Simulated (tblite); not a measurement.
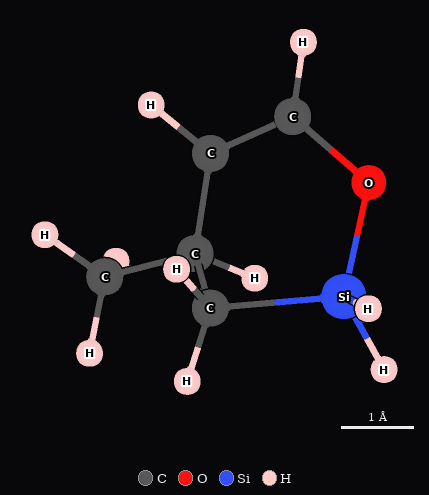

**Figure 1.** The starting structure (ball-and-stick view, seen at a tilt). Bond lengths as drawn: C–C 1.34 to 1.51 Å, C–H 1.08 to 1.14 Å, C–O 1.42 Å, C–Si 1.90 Å, H–Si 1.44 to 1.48 Å and O–Si 1.76 Å.

## Geometry relaxation, with input and output: C$_{5}$H$_{10}$OSi (part 1 of 4)

- system: C$_{5}$H$_{10}$OSi
- method: GFN2-xTB geometry optimisation, gas phase (tblite 0.8.0)

It belongs to a series of runs on one base structure; here: terminal Si group replaced by H.

## Input file
```
{"job": {"kind": "relax", "xc": "GFN2-xTB", "basis": "xTB"}, "charge": 0, "multiplicity": 1}
C      1.992600     0.488700    -0.502200
C      0.614900     0.195200     0.006500
C     -0.331700     1.296700    -0.073500
C     -1.533200     1.310200     0.519200
O     -1.849400     0.158500     1.294600
Si    -1.360600    -1.423700     0.700100
C     -0.043200    -1.021200    -0.604300
H      1.961400     1.084400    -1.422800
H      2.539100     1.046900     0.297300
H      2.551900    -0.446400    -0.656100
H      0.744500    -0.067600     1.106900
H     -0.061600     2.160300    -0.671500
H     -2.227300     2.132400     0.454400
H     -2.427600    -2.176100     0.099500
H     -0.622000    -2.148400     1.758500
H      0.635800    -1.846000    -0.776500
H     -0.590700    -0.731900    -1.539800
```

The first line tells a small driver script what to run in tblite; the rest is the geometry in Å.

Launch command:
```bash
OMP_NUM_THREADS=1 python <driver script> task.json out
```

## What the program printed
```
step      E/eV     max force
  0    -587.86820    2.538
  1    -588.11148    1.233
  2    -588.19747    0.953
  3    -588.26241    0.893
  4    -588.31382    0.833
  5    -588.35542    0.458
  6    -588.37661    0.485
  7    -588.40686    0.380
  8    -588.42677    0.416
  9    -588.44480    0.259
 10    -588.45700    0.242
 11    -588.46700    0.226
 12    -588.47583    0.318
 13    -588.48328    0.284
 14    -588.49022    0.193
 15    -588.49827    0.227
 16    -588.50806    0.217
 17    -588.51875    0.306
 18    -588.52879    0.297
 19    -588.53869    0.281
 20    -588.55061    0.334
 21    -588.56572    0.324
 22    -588.58211    0.371
 23    -588.59677    0.293
 24    -588.60858    0.264
 25    -588.61808    0.244
 26    -588.62603    0.184
 27    -588.63225    0.190
 28    -588.63692    0.168
 29    -588.63984    0.158
 30    -588.64277    0.156
 31    -588.64467    0.092
 32    -588.64690    0.085
 33    -588.64799    0.096
 34    -588.64951    0.074
 35    -588.65020    0.054
 36    -588.65071    0.050
 37    -588.65115    0.056
 38    -588.65164    0.054
 39    -588.65202    0.043
 40    -588.65230    0.041
 41    -588.65255    0.043
 42    -588.65280    0.037
 43    -588.65298    0.032
 44    -588.65309    0.027
 45    -588.65318    0.027
 46    -588.65331    0.028
 47    -588.65347    0.031
 48    -588.65360    0.022
 49    -588.65366    0.017
 50    -588.65370    0.017
 51    -588.65375    0.017
 52    -588.65380    0.016
 53    -588.65384    0.016
 54    -588.65388    0.017
 55    -588.65391    0.014
 56    -588.65395    0.015
 57    -588.65398    0.012
 58    -588.65400    0.013
 59    -588.65403    0.016
 60    -588.65405    0.015
 61    -588.65409    0.017
 62    -588.65413    0.014
 63    -588.65415    0.011
 64    -588.65417    0.014
 65    -588.65420    0.016
 66    -588.65425    0.017
 67    -588.65429    0.014
 68    -588.65432    0.013
 69    -588.65435    0.011
 70    -588.65437    0.013
 71    -588.65439    0.013
 72    -588.65440    0.009
```

## Trajectory as extended XYZ (Å, eV, eV/Å), 47 of the 73 frames kept, from step=0 to step=72
```
17
Properties=species:S:1:pos:R:3:forces:R:3 step=0 energy=-587.86820
C     1.9926    0.4887   -0.5022    1.1190   0.4980   0.2740
C     0.6149    0.1952    0.0065    0.5730  -1.0590   1.5560
C    -0.3317    1.2967   -0.0735   -1.2780   1.8380  -0.0790
C    -1.5332    1.3102    0.5192    1.3100  -2.1210   0.4770
O    -1.8494    0.1585    1.2946    0.1720  -0.5150  -1.6030
Si   -1.3606   -1.4237    0.7001    0.0190   1.5320   0.9750
C    -0.0432   -1.0212   -0.6043   -1.4800  -0.0550  -0.5930
H     1.9614    1.0844   -1.4228    0.1860  -0.2670   0.2280
H     2.5391    1.0469    0.2973   -0.2520  -0.1510  -0.8380
H     2.5519   -0.4464   -0.6561   -0.2150   0.3890  -0.1460
H     0.7445   -0.0676    1.1069   -0.0310   0.3080  -0.7540
H    -0.0616    2.1603   -0.6715    0.0320  -0.0290   0.0510
H    -2.2273    2.1324    0.4544   -0.1810  -0.3870   0.2900
H    -2.4276   -2.1761    0.0995   -0.5170  -0.0250  -0.0200
H    -0.6220   -2.1484    1.7585   -0.4080   0.3370   0.0050
H     0.6358   -1.8460   -0.7765    0.0890   0.0820  -0.2390
H    -0.5907   -0.7319   -1.5398    0.8610  -0.3730   0.4140
17
Properties=species:S:1:pos:R:3:forces:R:3 step=2 energy=-588.19747
C     2.0162    0.4981   -0.4951   -0.3160  -0.1980  -0.0430
C     0.6234    0.1787    0.0368   -0.0610   0.3320  -0.5390
C    -0.3386    1.3309   -0.0779   -0.2350  -0.3980   0.6300
C    -1.5207    1.2630    0.5382    0.7300   0.1720  -0.4950
O    -1.8452    0.1375    1.2468   -0.2780  -0.5190  -0.3720
Si   -1.3656   -1.3820    0.7265   -0.3080  -0.0610   0.0140
C    -0.0769   -1.0253   -0.6119    0.1290  -0.0720   0.4810
H     1.9674    1.0764   -1.4161    0.1160  -0.1020   0.0460
H     2.5362    1.0469    0.2754    0.2940   0.3270  -0.0540
H     2.5477   -0.4353   -0.6616    0.1110   0.0590  -0.1450
H     0.7450   -0.0602    1.0922    0.0810   0.0080   0.2900
H    -0.0602    2.1663   -0.6732    0.0760   0.4600  -0.1680
H    -2.2263    2.1077    0.4661    0.0740  -0.8700   0.3810
H    -2.4409   -2.1730    0.1023   -0.0700   0.3260   0.2810
H    -0.6359   -2.1363    1.7598   -0.3330   0.3400   0.1250
H     0.6339   -1.8403   -0.7840   -0.2550   0.2060  -0.1030
H    -0.5665   -0.7409   -1.5343    0.2450  -0.0120  -0.3290
17
Properties=species:S:1:pos:R:3:forces:R:3 step=3 energy=-588.26241
C     2.0169    0.4968   -0.4935   -0.3370  -0.0970  -0.0830
C     0.6232    0.1822    0.0345   -0.0200   0.1020  -0.3150
C    -0.3374    1.3312   -0.0691    0.4110   0.0450  -0.0190
C    -1.5104    1.2528    0.5377    0.1960   0.1550  -0.2760
O    -1.8487    0.1196    1.2231   -0.4740   0.1220   0.0290
Si   -1.3741   -1.3689    0.7357   -0.1250  -0.8080  -0.3580
C    -0.0843   -1.0287   -0.6039    0.2340   0.1640   0.2540
H     1.9717    1.0717   -1.4130    0.0760  -0.0270  -0.0730
H     2.5414    1.0536    0.2674    0.2760   0.2920   0.0080
H     2.5486   -0.4303   -0.6663    0.1630  -0.0790  -0.1110
H     0.7469   -0.0579    1.0938    0.0730   0.0260   0.1890
H    -0.0582    2.1780   -0.6774   -0.0660   0.0510   0.1810
H    -2.2231    2.0806    0.4777   -0.0590  -0.6230   0.3260
H    -2.4464   -2.1653    0.1090   -0.0580   0.3250   0.2840
H    -0.6470   -2.1256    1.7626   -0.2830   0.2940   0.1940
H     0.6277   -1.8339   -0.7886   -0.1660   0.0660  -0.0170
H    -0.5540   -0.7439   -1.5396    0.1580  -0.0100  -0.2140
17
Properties=species:S:1:pos:R:3:forces:R:3 step=5 energy=-588.35542
C     2.0116    0.4938   -0.4937    0.2850   0.0840  -0.0850
C     0.6249    0.1869    0.0288    0.2250  -0.1110   0.2590
C    -0.3138    1.3397   -0.0629    0.0700   0.1160  -0.0990
C    -1.4892    1.2360    0.5289   -0.1000  -0.1530  -0.0110
O    -1.8771    0.1051    1.1893   -0.1370   0.0330   0.0360
Si   -1.3884   -1.3891    0.7294    0.1870  -0.1270  -0.2830
C    -0.0872   -1.0228   -0.5902    0.1180   0.1350  -0.2980
H     1.9810    1.0644   -1.4145   -0.0300   0.0250  -0.1770
H     2.5590    1.0744    0.2515    0.0020  -0.0030  -0.1500
H     2.5574   -0.4267   -0.6780    0.0820  -0.0440   0.0050
H     0.7527   -0.0512    1.0993    0.0280   0.0630  -0.0620
H    -0.0586    2.1957   -0.6713    0.0090  -0.0060   0.2580
H    -2.2263    2.0168    0.5101   -0.2820   0.0780   0.1030
H    -2.4627   -2.1408    0.1309   -0.4540  -0.0610  -0.0030
H    -0.6771   -2.0963    1.7799   -0.1190   0.0730   0.3540
H     0.6133   -1.8243   -0.7946    0.0780  -0.1390   0.1110
H    -0.5265   -0.7497   -1.5527    0.0370   0.0360   0.0430
17
Properties=species:S:1:pos:R:3:forces:R:3 step=6 energy=-588.37661
C     2.0153    0.4942   -0.4956    0.2980   0.0740  -0.1100
C     0.6296    0.1869    0.0312    0.2270  -0.0360   0.1510
C    -0.3059    1.3432   -0.0618   -0.1140  -0.0150   0.0300
C    -1.4842    1.2287    0.5254   -0.2000  -0.1000   0.0310
O    -1.8882    0.1004    1.1796    0.0350  -0.0890  -0.0280
Si   -1.3894   -1.3969    0.7223    0.1700   0.0640  -0.1790
C    -0.0854   -1.0188   -0.5913    0.1390   0.0400  -0.2460
H     1.9833    1.0626   -1.4184   -0.0510   0.0130  -0.1670
H     2.5645    1.0807    0.2438   -0.0040  -0.0310  -0.1360
H     2.5616   -0.4264   -0.6815    0.0790  -0.0260   0.0260
H     0.7550   -0.0480    1.1002    0.0450   0.0320  -0.0150
H    -0.0583    2.2017   -0.6650    0.0530   0.0410   0.2220
H    -2.2326    1.9986    0.5220   -0.2230   0.1730   0.0250
H    -2.4765   -2.1345    0.1375   -0.4680  -0.1170  -0.0470
H    -0.6885   -2.0859    1.7921   -0.1060   0.0470   0.3150
H     0.6103   -1.8238   -0.7943    0.1280  -0.1590   0.1170
H    -0.5176   -0.7507   -1.5562   -0.0080   0.0890   0.0100
17
Properties=species:S:1:pos:R:3:forces:R:3 step=8 energy=-588.42677
C     2.0359    0.4978   -0.5078    0.0110   0.0120  -0.1080
C     0.6515    0.1890    0.0373   -0.0270   0.1120  -0.1520
C    -0.2968    1.3461   -0.0533   -0.3240  -0.1570   0.1940
C    -1.4861    1.2106    0.5178   -0.2510   0.0530   0.0870
O    -1.9099    0.0818    1.1543    0.2900  -0.2610  -0.1430
Si   -1.3860   -1.4160    0.6955   -0.1190   0.1230   0.0940
C    -0.0696   -1.0092   -0.6023    0.1070  -0.1810   0.0660
H     1.9856    1.0585   -1.4374   -0.0340  -0.0510  -0.0950
H     2.5804    1.0960    0.2195    0.0880   0.0050  -0.0660
H     2.5781   -0.4274   -0.6884    0.0870   0.0390   0.0280
H     0.7651   -0.0401    1.1049    0.1320  -0.0410   0.0280
H    -0.0541    2.2191   -0.6359    0.0730   0.0340   0.2090
H    -2.2575    1.9644    0.5504    0.0290   0.2140  -0.1430
H    -2.5333   -2.1240    0.1525   -0.0940  -0.0220   0.0090
H    -0.7242   -2.0568    1.8371   -0.1670   0.0760  -0.0050
H     0.6113   -1.8321   -0.7870    0.1900  -0.0960   0.0420
H    -0.4974   -0.7456   -1.5671    0.0090   0.1420  -0.0460
17
Properties=species:S:1:pos:R:3:forces:R:3 step=9 energy=-588.44480
C     2.0449    0.5001   -0.5158   -0.1450  -0.0030  -0.0500
C     0.6597    0.1916    0.0372   -0.1590   0.0640  -0.1400
C    -0.3021    1.3439   -0.0469   -0.2000  -0.0970   0.1320
C    -1.4955    1.2060    0.5175   -0.1140   0.0550   0.0560
O    -1.9100    0.0706    1.1446    0.1710  -0.1430  -0.0860
Si   -1.3861   -1.4220    0.6859   -0.1640  -0.0130   0.1040
C    -0.0595   -1.0096   -0.6071    0.0160  -0.1870   0.1500
H     1.9849    1.0563   -1.4481   -0.0030  -0.0700  -0.0690
H     2.5878    1.1007    0.2092    0.1100   0.0340  -0.0670
H     2.5866   -0.4275   -0.6894    0.0630   0.0740   0.0090
H     0.7722   -0.0383    1.1067    0.1520  -0.0400  -0.0380
H    -0.0508    2.2244   -0.6177    0.0320  -0.0040   0.2260
H    -2.2675    1.9620    0.5557    0.0810   0.1450  -0.1480
H    -2.5576   -2.1221    0.1573    0.0970   0.0420   0.0450
H    -0.7407   -2.0454    1.8544   -0.1900   0.0830  -0.1290
H     0.6181   -1.8392   -0.7821    0.1650  -0.0160  -0.0090
H    -0.4912   -0.7394   -1.5712    0.0860   0.0770   0.0140
17
Properties=species:S:1:pos:R:3:forces:R:3 step=11 energy=-588.46700
C     2.0478    0.5035   -0.5265   -0.1670   0.0110   0.0180
C     0.6606    0.1946    0.0337   -0.1140  -0.0960   0.0340
C    -0.3158    1.3385   -0.0358    0.1050   0.0240  -0.0220
C    -1.5117    1.2026    0.5207    0.0710   0.0040  -0.0070
O    -1.9039    0.0553    1.1327   -0.1650   0.1320   0.0800
Si   -1.3923   -1.4307    0.6787   -0.0420  -0.1220  -0.0390
C    -0.0491   -1.0189   -0.6068   -0.0700  -0.0610   0.0940
H     1.9836    1.0503   -1.4642    0.0080  -0.0680  -0.0470
H     2.6002    1.1066    0.1932    0.0110   0.0360  -0.1160
H     2.5983   -0.4232   -0.6897   -0.0300   0.0980  -0.0110
H     0.7881   -0.0382    1.1041    0.1090  -0.0180  -0.1040
H    -0.0462    2.2287   -0.5840   -0.0220   0.0030   0.1970
H    -2.2752    1.9695    0.5526    0.0640   0.0100  -0.0780
H    -2.5790   -2.1191    0.1638    0.1520   0.0310   0.0190
H    -0.7684   -2.0299    1.8665   -0.1400   0.0100  -0.1040
H     0.6353   -1.8477   -0.7769    0.0790   0.0890  -0.0330
H    -0.4794   -0.7300   -1.5721    0.1500  -0.0830   0.1200
17
Properties=species:S:1:pos:R:3:forces:R:3 step=13 energy=-588.48328
C     2.0405    0.5067   -0.5346    0.0100   0.0190  -0.0350
C     0.6558    0.1917    0.0324    0.1040  -0.0790   0.1020
C    -0.3200    1.3345   -0.0254    0.1410   0.0100  -0.0180
C    -1.5185    1.1984    0.5227    0.0810  -0.0260  -0.0110
O    -1.9112    0.0476    1.1235   -0.2400   0.1340   0.0730
Si   -1.4013   -1.4407    0.6718    0.0410   0.1050  -0.0490
C    -0.0453   -1.0307   -0.5990    0.0280   0.0580  -0.0110
H     1.9832    1.0399   -1.4802   -0.0600  -0.0340  -0.0490
H     2.6107    1.1154    0.1704   -0.1370   0.0360  -0.1050
H     2.6055   -0.4125   -0.6916   -0.0890   0.0210  -0.0110
H     0.8088   -0.0393    1.0967    0.0360  -0.0370   0.0140
H    -0.0430    2.2361   -0.5443    0.0100   0.0670   0.1010
H    -2.2764    1.9709    0.5472    0.0380  -0.0150  -0.0320
H    -2.5890   -2.1142    0.1706    0.0070  -0.0810  -0.0860
H    -0.8022   -2.0155    1.8715   -0.0340  -0.1050   0.0350
H     0.6533   -1.8473   -0.7752    0.0210   0.0710   0.0220
H    -0.4578   -0.7289   -1.5664    0.0460  -0.1450   0.0580
17
Properties=species:S:1:pos:R:3:forces:R:3 step=14 energy=-588.49022
C     2.0368    0.5084   -0.5392    0.0730   0.0100  -0.0720
C     0.6562    0.1888    0.0337    0.1580   0.0000   0.0690
C    -0.3179    1.3326   -0.0204    0.0730  -0.0160   0.0350
C    -1.5186    1.1957    0.5228    0.0430  -0.0130   0.0040
O    -1.9216    0.0466    1.1200   -0.1690   0.0650   0.0020
Si   -1.4051   -1.4428    0.6675    0.0210   0.1910   0.0160
C    -0.0428   -1.0347   -0.5948    0.0830   0.0800  -0.0150
H     1.9818    1.0340   -1.4888   -0.1030  -0.0150  -0.0610
H     2.6126    1.1211    0.1567   -0.1630   0.0600  -0.0660
H     2.6067   -0.4067   -0.6931   -0.0760  -0.0430  -0.0140
H     0.8194   -0.0407    1.0941    0.0180  -0.0550   0.0960
H    -0.0412    2.2421   -0.5233    0.0390   0.0720   0.0610
H    -2.2758    1.9690    0.5447    0.0450   0.0020  -0.0290
H    -2.5936   -2.1133    0.1722   -0.0280  -0.1090  -0.1220
H    -0.8197   -2.0107    1.8750   -0.0020  -0.1290   0.0580
H     0.6617   -1.8448   -0.7741    0.0140   0.0240   0.0590
H    -0.4459   -0.7324   -1.5628   -0.0260  -0.1220  -0.0210
17
Properties=species:S:1:pos:R:3:forces:R:3 step=16 energy=-588.50806
C     2.0304    0.5130   -0.5564    0.1000  -0.0210  -0.0970
C     0.6652    0.1829    0.0403    0.1030   0.1580  -0.0120
C    -0.3097    1.3266   -0.0047   -0.0590   0.0000   0.1580
C    -1.5177    1.1906    0.5241   -0.0360   0.0470   0.0260
O    -1.9562    0.0498    1.1126    0.0570  -0.0890  -0.1890
Si   -1.4148   -1.4374    0.6596   -0.0740   0.1300   0.1410
C    -0.0308   -1.0404   -0.5837    0.0790   0.0640   0.0310
H     1.9695    1.0182   -1.5154   -0.1710   0.0090  -0.0800
H     2.6063    1.1401    0.1199   -0.0970   0.1450   0.0270
H     2.6052   -0.3968   -0.6976    0.0180  -0.1580  -0.0350
H     0.8483   -0.0490    1.0943    0.0120  -0.0530   0.1700
H    -0.0337    2.2593   -0.4653    0.0900  -0.0020   0.0030
H    -2.2695    1.9695    0.5335    0.0620   0.0470  -0.0160
H    -2.6024   -2.1187    0.1667    0.0360  -0.0620  -0.1390
H    -0.8629   -2.0090    1.8841    0.0210  -0.1010   0.0150
H     0.6853   -1.8383   -0.7663   -0.0150  -0.0850   0.1470
H    -0.4196   -0.7485   -1.5555   -0.1250  -0.0280  -0.1510
17
Properties=species:S:1:pos:R:3:forces:R:3 step=17 energy=-588.51875
C     2.0284    0.5155   -0.5692    0.0590  -0.0280  -0.0580
C     0.6734    0.1820    0.0456    0.0070   0.1570  -0.0230
C    -0.3051    1.3235    0.0076   -0.0600   0.0480   0.1930
C    -1.5180    1.1898    0.5259   -0.0440   0.0740   0.0160
O    -1.9770    0.0530    1.1066    0.1360  -0.1180  -0.2480
Si   -1.4217   -1.4303    0.6583   -0.0770  -0.0230   0.1250
C    -0.0216   -1.0417   -0.5766   -0.0010   0.0330   0.0470
H     1.9565    1.0090   -1.5339   -0.1750  -0.0050  -0.0630
H     2.5976    1.1548    0.0984   -0.0220   0.1690   0.0320
H     2.6032   -0.3949   -0.7007    0.0670  -0.1460  -0.0460
H     0.8662   -0.0562    1.0983    0.0150  -0.0160   0.1150
H    -0.0270    2.2684   -0.4293    0.1010  -0.0590  -0.0160
H    -2.2631    1.9746    0.5237    0.0480   0.0620   0.0090
H    -2.6038   -2.1253    0.1577    0.1030   0.0000  -0.1210
H    -0.8870   -2.0136    1.8882    0.0200  -0.0560  -0.0220
H     0.7001   -1.8361   -0.7573   -0.0590  -0.1040   0.1910
H    -0.4080   -0.7605   -1.5533   -0.1160   0.0140  -0.1300
17
Properties=species:S:1:pos:R:3:forces:R:3 step=19 energy=-588.53869
C     2.0280    0.5188   -0.5926   -0.0710   0.0000   0.0640
C     0.6871    0.1858    0.0562   -0.1230  -0.0370   0.0160
C    -0.2972    1.3230    0.0378    0.0620   0.1020   0.1280
C    -1.5203    1.1927    0.5299    0.0130   0.0630  -0.0280
O    -2.0065    0.0556    1.0845    0.0900  -0.0440  -0.1880
Si   -1.4345   -1.4214    0.6609    0.0570  -0.2680  -0.0620
C    -0.0087   -1.0414   -0.5635   -0.1450  -0.0250   0.0330
H     1.9234    0.9925   -1.5675   -0.1120  -0.0760   0.0390
H     2.5798    1.1882    0.0627    0.0760   0.0810  -0.0830
H     2.6022   -0.3985   -0.7084    0.0670   0.0560  -0.0370
H     0.8966   -0.0685    1.1090    0.0120   0.0720  -0.0800
H    -0.0098    2.2793   -0.3700    0.1020  -0.0750  -0.0300
H    -2.2498    1.9892    0.5075   -0.0270   0.0740   0.0690
H    -2.5980   -2.1375    0.1333    0.1480   0.0680  -0.0870
H    -0.9243   -2.0268    1.8931    0.0170   0.0140  -0.0380
H     0.7199   -1.8373   -0.7294   -0.1610  -0.0430   0.2150
H    -0.3950   -0.7817   -1.5534   -0.0060   0.0370   0.0680
17
Properties=species:S:1:pos:R:3:forces:R:3 step=20 energy=-588.55061
C     2.0275    0.5205   -0.6041   -0.1370   0.0250   0.1040
C     0.6922    0.1883    0.0624   -0.1190  -0.1490   0.0470
C    -0.2912    1.3261    0.0594    0.1200   0.0900   0.0340
C    -1.5214    1.1954    0.5315    0.0520   0.0250  -0.0480
O    -2.0193    0.0536    1.0636    0.0160   0.0180  -0.1090
Si   -1.4405   -1.4234    0.6614    0.1370  -0.2600  -0.1580
C    -0.0056   -1.0412   -0.5554   -0.1510  -0.0390   0.0170
H     1.9013    0.9813   -1.5850   -0.0640  -0.1120   0.1020
H     2.5725    1.2102    0.0406    0.0790  -0.0190  -0.1650
H     2.6043   -0.4000   -0.7143    0.0310   0.1980  -0.0130
H     0.9133   -0.0729    1.1139    0.0020   0.0950  -0.1520
H     0.0034    2.2836   -0.3392    0.1010  -0.0430  -0.0210
H    -2.2435    1.9974    0.5021   -0.0610   0.0690   0.0980
H    -2.5920   -2.1418    0.1173    0.1070   0.0480  -0.0890
H    -0.9446   -2.0331    1.8960    0.0280   0.0240  -0.0160
H     0.7251   -1.8400   -0.7069   -0.1890  -0.0040   0.1890
H    -0.3884   -0.7920   -1.5533    0.0480   0.0340   0.1780
17
Properties=species:S:1:pos:R:3:forces:R:3 step=22 energy=-588.58211
C     2.0160    0.5271   -0.6319   -0.1700   0.0550   0.0670
C     0.7009    0.1878    0.0805    0.0080  -0.1530   0.0690
C    -0.2684    1.3373    0.1230    0.0530  -0.0430  -0.1870
C    -1.5207    1.2012    0.5328    0.0800  -0.0460  -0.0720
O    -2.0561    0.0439    0.9924   -0.0430   0.1180   0.0040
Si   -1.4521   -1.4397    0.6540    0.1290   0.0480  -0.1690
C    -0.0031   -1.0450   -0.5287    0.0290  -0.0100   0.0080
H     1.8371    0.9406   -1.6285   -0.0040  -0.1150   0.1670
H     2.5589    1.2708   -0.0368   -0.0100  -0.2320  -0.2420
H     2.6131   -0.3876   -0.7322   -0.0430   0.3650   0.0500
H     0.9628   -0.0798    1.1197   -0.0280   0.0590  -0.1100
H     0.0477    2.2979   -0.2492    0.0940   0.0100   0.0380
H    -2.2295    2.0173    0.4965   -0.0470  -0.0110   0.1490
H    -2.5747   -2.1502    0.0691   -0.0560  -0.0800  -0.1360
H    -1.0063   -2.0443    1.9064    0.0650   0.0240   0.0320
H     0.7293   -1.8474   -0.6341   -0.1310  -0.0240   0.0680
H    -0.3619   -0.8179   -1.5429    0.0740   0.0370   0.2620
```

The GFN2-xTB geometry optimisation behind this (17 atoms in its input) took 0.75 s of wall time on one thread of Arm Neoverse N1, with a peak memory of 0.18 GiB. The host was shared with other jobs.
